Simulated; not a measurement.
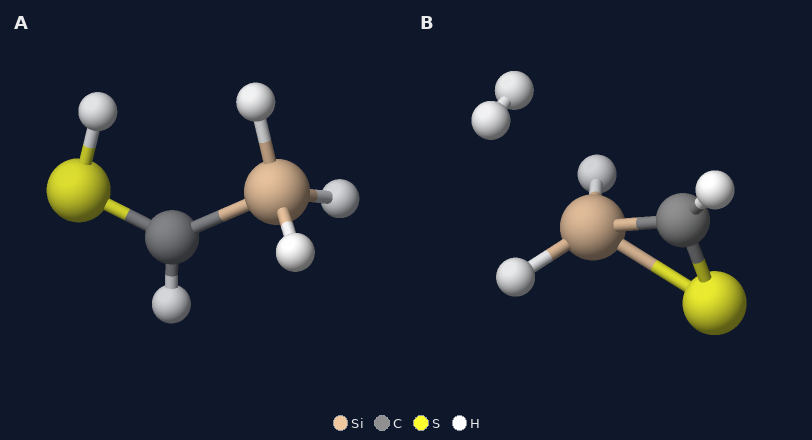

2 stationary structures of one formula. The species has charge +1 and is a spin singlet. Geometries: PBE0-D4/def2-TZVP. Electronic energies: RHF-CCSD(T) (frozen core)/def2-TZVPP, without zero-point energy. No frequency run is at hand to confirm each as a minimum. Each is one conformer, not always the lowest.

**Which structure is the most stable?**

A is lowest (Cs); B lies 85.1 kJ/mol above it (Cs).

Give E(B) − E(A) in kJ/mol at these levels too: RHF-CCSD(T) (frozen core)/def2-TZVPP; B3LYP-D4/def2-TZVPP; r2SCAN-D4/def2-TZVPP; PBE0-D4/def2-TZVPP; ωB97M-V/def2-TZVPP; PBE0-D4/def2-TZVP; PBE-D4/def2-TZVPP.

| level | E(B) − E(A) (kJ/mol) |
| --- | --- |
| RHF-CCSD(T) (frozen core)/def2-TZVPP | +85.1 |
| B3LYP-D4/def2-TZVPP | +92.2 |
| r2SCAN-D4/def2-TZVPP | +86.1 |
| PBE0-D4/def2-TZVPP | +86.6 |
| ωB97M-V/def2-TZVPP | +82.1 |
| PBE0-D4/def2-TZVP | +85.9 |
| PBE-D4/def2-TZVPP | +80.1 |

Run times: 14 timed runs behind this (inputs of 8 atoms) took 1.8 to 49 s of wall time each (median 3.9 s), on 2 threads of Arm Neoverse V1. The hosts were shared, so the times are rough. The program was a development build.
